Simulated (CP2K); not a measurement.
# C2H5BO (SMILES BC(C)=O): a chain of runs

We compute a geometry optimisation (MNDO), then a structure relaxation of C2H5BO. 

The results are computed with CP2K 2026.2.

3 further runs of the same task are left out: 2 that didn't finish, 1 set aside as unsound or not needed.

## Step 1: The molecule

C2H5BO: 9 atoms, total charge 0, spin state singlet. SMILES: `BC(C)=O`. The shape is that of a GFN2-xTB optimisation. The run starts from this shape.

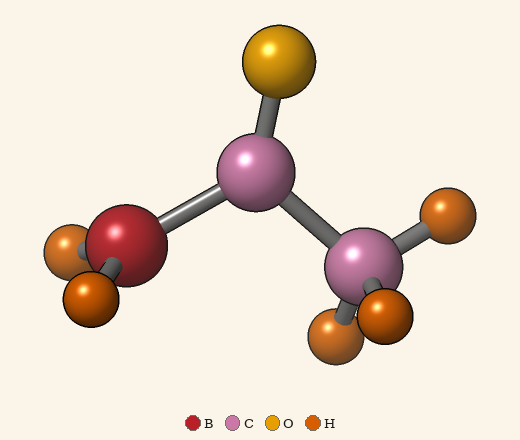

The structure, seen from a chosen angle (boron red, carbon pink, oxygen amber, hydrogen orange).

## Step 2: A structure relaxation at MNDO (run 1)

The input, molecule.xyz:

```xyz
9

B     -0.773880     1.006950    -0.655910
C      0.491850     0.091180    -0.538950
C      0.347080    -0.786610     0.709360
O      1.472990     0.003360    -1.241160
H     -1.691570     0.629650    -1.267170
H     -0.813580     2.006080    -0.057170
H     -0.683910    -1.098490     0.854140
H      0.997100    -1.653900     0.624830
H      0.653910    -0.198230     1.572030
```

The input, qs.inp:

```
&global
  project qs
  run_type GEO_OPT
  print_level LOW
&end
&motion
  &geo_opt
    optimizer LBFGS
    max_iter 100
    max_force 4.5E-04
    rms_force 3.0E-04
  &end
  &print
    &trajectory
      &each
        geo_opt 1
      &end
    &end
    &forces ON
      &each
        geo_opt 1
      &end
    &end
    &restart OFF
    &end
    &restart_history OFF
    &end
  &end
&end
&force_eval
  method QUICKSTEP
  &dft
    charge 0
    multiplicity 1
    &qs
      method MNDO
      eps_default 1.0E-10
      &se
        &coulomb
          cutoff [angstrom] 50
          rc_range [angstrom] 0
        &end
        &exchange
          cutoff [angstrom] 50
          rc_range [angstrom] 0
        &end
      &end
    &end
    &poisson
      periodic NONE
      poisson_solver ANALYTIC
    &end
    &scf
      scf_guess ATOMIC
      eps_scf 1.0E-06
      max_scf 100
      &diagonalization
        algorithm STANDARD
      &end
      &mixing
        method DIRECT_P_MIXING
        alpha 0.4
      &end
    &end
    &print
      &moments
        periodic F
        reference COM
        max_moment 1
      &end
      &mulliken OFF
      &end
      &hirshfeld OFF
      &end
    &end
  &end
  &subsys
    &cell
      abc [angstrom] 13.2 13.7 12.8
      periodic NONE
    &end
    &topology
      coord_file_name molecule.xyz
      coord_file_format XYZ
      &center_coordinates
      &end
    &end
  &end
&end
```

Command:

```
OMP_NUM_THREADS=1 cp2k.psmp -i qs.inp -o qs.out
```

Standard output:

```text
CP2K| version string:                                       CP2K version 2026.2
[...]
 GLOBAL| Method name                                                        CP2K
[...]
 GLOBAL| Run type                                                        GEO_OPT
[...]
                             - Atoms:                                          9
[...]
                             - Spherical basis functions:                     21
[...]
 Number of electrons:                                                         22
[...]
     1 P_Mix/Diag. 0.40E+00    0.0     0.80016304       -19.7779389646 -1.98E+01
[...]
  *** SCF run converged in    18 steps ***
[...]
 ENERGY| Total FORCE_EVAL ( QS ) energy [hartree]            -26.409822266815013
[...]
 OPT| Step number                                                              1
[...]
 OPT| Total energy [hartree]                                      -26.4109795923
[...]
 OPT| Step number                                                             18
[...]
 OPT| Total energy [hartree]                                      -26.4132050099
[...]
 OPT| Step number                                                             19
[...]
 OPT| Total energy [hartree]                                      -26.4132080100
[...]
 ***                    GEOMETRY OPTIMIZATION COMPLETED                      ***
[...]
    10 DIIS/Diag.  0.24E-06    0.0     0.00000092       -26.4132080100 -4.90E-12
  *** SCF run converged in    10 steps ***
  Core-core repulsion energy [eV]:                           1280.31457239218116
  Core Hamiltonian energy [eV]:                             -1118.59294032246567
  Two-electron integral energy [eV]:                        -1760.92314822606295
  Electronic energy [eV]:                                   -1999.05451443549714
  Total energy [eV]:                                         -718.73994204331586
  Atomic reference energy [eV]:                               717.30204323186160
  Heat of formation [kcal/mol]:                               -33.15873694613030
[...]
 SE_DIPOLE| Moment [Debye]          1.80257478       0.01856466      -1.55510606
 SE_DIPOLE| Derivative [a.u.]       0.00000000       0.00000000       0.00000000
 ENERGY| Total FORCE_EVAL ( QS ) energy [hartree]            -26.413208010005086
[...]
```

It took 1.1 s on 1 thread of Arm Neoverse N1, shared host; peak memory 0.14 GiB.

Step by step:

| step | energy from the first frame kept (eV) | largest force (eV/Å) |
| --- | --- | --- |
| 1 | 0.0000 | 1.2814 |
| 2 | -0.0124 | 0.5733 |
| 3 | -0.0261 | 0.4763 |
| 4 | -0.0314 | 0.3934 |
| 5 | -0.0402 | 0.2792 |
| 6 | -0.0452 | 0.2879 |
| 7 | -0.0483 | 0.1182 |
| 8 | -0.0499 | 0.1636 |
| 9 | -0.0509 | 0.3668 |
| 10 | -0.0523 | 0.1907 |
| 11 | -0.0538 | 0.1415 |
| 12 | -0.0558 | 0.1265 |
| 13 | -0.0578 | 0.1242 |
| 14 | -0.0588 | 0.1539 |
| 15 | -0.0600 | 0.0766 |
| 16 | -0.0603 | 0.1082 |
| 17 | -0.0605 | 0.0596 |
| 18 | -0.0606 | 0.0369 |
| 19 | -0.0606 | 0.0193 |
| 20 | -0.0606 | 0.0193 |

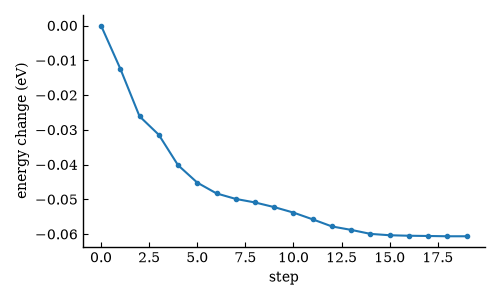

Energy along the run.

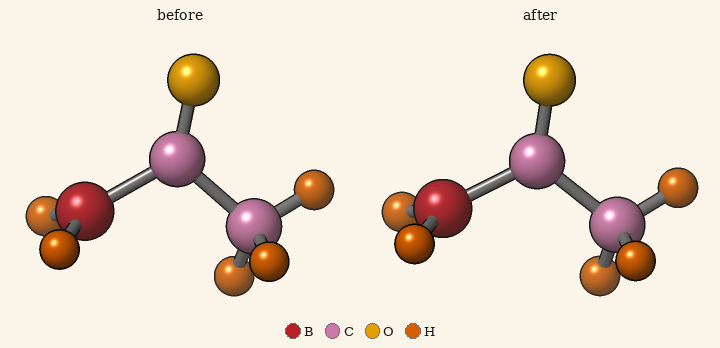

Before and after, at one scale.

After the run. Bond lengths: B1–C2 1.558 Å, C2–C3 1.535 Å, C2–O4 1.229 Å, B1–H5 1.158 Å, B1–H6 1.158 Å, C3–H7 1.109 Å, C3–H8 1.108 Å, C3–H9 1.109 Å. Some angles: B1–C2–C3 114.2°, B1–C2–O4 125.1°, C3–C2–O4 120.7°, C2–B1–H5 120.5°, C2–B1–H6 120.2°, C2–C3–H7 111.0°, C2–C3–H8 112.1°, C2–C3–H9 109.7°, H5–B1–H6 119.3°, H7–C3–H8 107.5°.

## Step 3: A geometry optimisation at MNDO (run 2)

The input, molecule.xyz:

```xyz
9

B      0.607720    -0.839351    -1.793969
C      0.491850     0.091180    -0.538950
C      0.347080    -0.786610     0.709360
O      0.498466     1.297190    -0.444380
H      1.663423    -1.180352    -2.150844
H     -0.362544    -1.248535    -2.293451
H     -0.683910    -1.098490     0.854140
H      0.997100    -1.653900     0.624830
H      0.653910    -0.198230     1.572030
```

The input, mol.inp:

```
&GLOBAL
  PROJECT mol
  RUN_TYPE GEO_OPT
  PRINT_LEVEL LOW
&END GLOBAL

&FORCE_EVAL
  METHOD Quickstep
  &DFT
    CHARGE 0
    MULTIPLICITY 1
    &QS
      METHOD MNDO
      EPS_DEFAULT 1.0E-10
      &SE
        &COULOMB
          CUTOFF [angstrom] 50
          RC_RANGE [angstrom] 0
        &END COULOMB
        &EXCHANGE
          CUTOFF [angstrom] 50
          RC_RANGE [angstrom] 0
        &END EXCHANGE
      &END SE
    &END QS
    # no periodic images
    &POISSON
      PERIODIC NONE
      POISSON_SOLVER ANALYTIC
    &END POISSON
    # self-consistent field
    &SCF
      SCF_GUESS ATOMIC
      EPS_SCF 1.0E-06
      MAX_SCF 100
      &DIAGONALIZATION
        ALGORITHM STANDARD
      &END DIAGONALIZATION
      &MIXING
        METHOD DIRECT_P_MIXING
        ALPHA 0.4
      &END MIXING
    &END SCF
    # extra output
    &PRINT
      &MOMENTS
        PERIODIC F
        REFERENCE COM
        MAX_MOMENT 1
      &END MOMENTS
      &MULLIKEN OFF
      &END MULLIKEN
      &HIRSHFELD OFF
      &END HIRSHFELD
    &END PRINT
  &END DFT
  # structure
  &SUBSYS
    # vacuum box
    &CELL
      ABC [angstrom] 12.3 13 13.9
      PERIODIC NONE
    &END CELL
    &TOPOLOGY
      COORD_FILE_NAME molecule.xyz
      COORD_FILE_FORMAT XYZ
      &CENTER_COORDINATES
      &END CENTER_COORDINATES
    &END TOPOLOGY
  &END SUBSYS
&END FORCE_EVAL

&MOTION
  &GEO_OPT
    OPTIMIZER LBFGS
    MAX_ITER 100
    MAX_FORCE 4.5E-04
    RMS_FORCE 3.0E-04
  &END GEO_OPT
  &PRINT
    &TRAJECTORY
      &EACH
        GEO_OPT 1
      &END EACH
    &END TRAJECTORY
    &FORCES ON
      &EACH
        GEO_OPT 1
      &END EACH
    &END FORCES
    &RESTART OFF
    &END RESTART
    &RESTART_HISTORY OFF
    &END RESTART_HISTORY
  &END PRINT
&END MOTION
```

Command:

```
OMP_NUM_THREADS=1 cp2k.psmp -i mol.inp -o mol.out
```

Standard output:

```text
CP2K| version string:                                       CP2K version 2026.2
[...]
 GLOBAL| Method name                                                        CP2K
[...]
 GLOBAL| Run type                                                        GEO_OPT
[...]
                             - Atoms:                                          9
[...]
                             - Spherical basis functions:                     21
[...]
 Number of electrons:                                                         22
[...]
     1 P_Mix/Diag. 0.40E+00    0.0     0.79092336       -19.7778418296 -1.98E+01
[...]
  *** SCF run converged in    18 steps ***
[...]
 ENERGY| Total FORCE_EVAL ( QS ) energy [hartree]            -26.409565296796977
[...]
 OPT| Step number                                                              1
[...]
 OPT| Total energy [hartree]                                      -26.4107766246
[...]
 OPT| Step number                                                             18
[...]
 OPT| Total energy [hartree]                                      -26.4132038974
[...]
 OPT| Step number                                                             19
[...]
 OPT| Total energy [hartree]                                      -26.4132068674
[...]
 ***                    GEOMETRY OPTIMIZATION COMPLETED                      ***
[...]
     9 DIIS/Diag.  0.11E-06    0.0     0.00000086       -26.4132068674 -3.59E-11
  *** SCF run converged in     9 steps ***
  Core-core repulsion energy [eV]:                           1280.29375144861842
  Core Hamiltonian energy [eV]:                             -1118.59131497173189
  Two-electron integral energy [eV]:                        -1760.88469485662472
  Electronic energy [eV]:                                   -1999.03366240004402
  Total energy [eV]:                                         -718.73991095142571
  Atomic reference energy [eV]:                               717.30204323186160
  Heat of formation [kcal/mol]:                               -33.15801995005351
[...]
 SE_DIPOLE| Moment [Debye]          0.01989484       2.37808176      -0.11471183
 SE_DIPOLE| Derivative [a.u.]       0.00000000       0.00000000       0.00000000
 ENERGY| Total FORCE_EVAL ( QS ) energy [hartree]            -26.413206867399097
[...]
```

Wall time 1 s (1 thread of Arm Neoverse N1, shared host); peak memory 0.14 GiB.

Step by step:

| step | energy from the first frame kept (eV) | largest force (eV/Å) |
| --- | --- | --- |
| 1 | 0.0000 | 1.3095 |
| 2 | -0.0133 | 0.6342 |
| 3 | -0.0287 | 0.5070 |
| 4 | -0.0348 | 0.4306 |
| 5 | -0.0461 | 0.3084 |
| 6 | -0.0522 | 0.3388 |
| 7 | -0.0556 | 0.1009 |
| 8 | -0.0567 | 0.1220 |
| 9 | -0.0569 | 0.6706 |
| 10 | -0.0590 | 0.1737 |
| 11 | -0.0598 | 0.1035 |
| 12 | -0.0613 | 0.2214 |
| 13 | -0.0624 | 0.1699 |
| 14 | -0.0636 | 0.2364 |
| 15 | -0.0650 | 0.0760 |
| 16 | -0.0656 | 0.0953 |
| 17 | -0.0658 | 0.1270 |
| 18 | -0.0660 | 0.0404 |
| 19 | -0.0661 | 0.0257 |
| 20 | -0.0661 | 0.0257 |

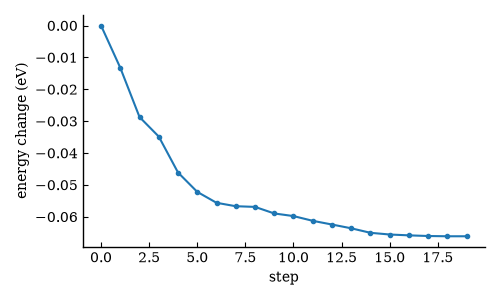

Energy along the run.

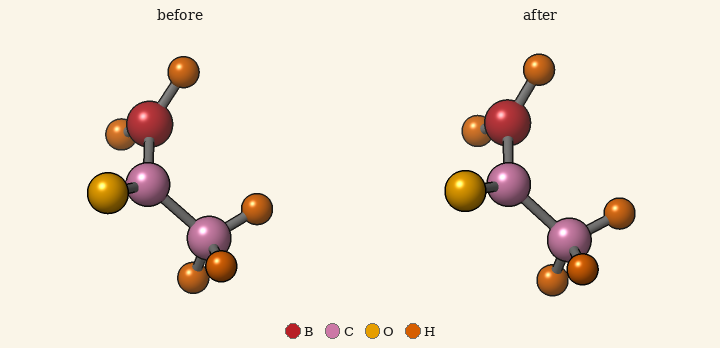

Before and after, at one scale.

After the run. Bond lengths: B1–C2 1.558 Å, C2–C3 1.535 Å, C2–O4 1.229 Å, B1–H5 1.158 Å, B1–H6 1.158 Å, C3–H7 1.109 Å, C3–H8 1.109 Å, C3–H9 1.107 Å. Some angles: B1–C2–C3 114.2°, B1–C2–O4 125.1°, C3–C2–O4 120.8°, C2–B1–H5 120.7°, C2–B1–H6 120.1°, C2–C3–H7 109.6°, C2–C3–H8 111.1°, C2–C3–H9 112.2°, H5–B1–H6 119.1°, H7–C3–H8 108.3°.

## Step 4: Summary of results

```
                            quantity           value
run 1, MNDO: total energy at the end    -26.41321 Eh
          run 1, MNDO: dipole moment          2.38 D
      run 1, MNDO: heat of formation  -33.2 kcal/mol
run 2, MNDO: total energy at the end    -26.41321 Eh
```

In words: The optimisation (run 1, MNDO) took 19 steps. The optimisation (run 2, MNDO) took 19 steps.
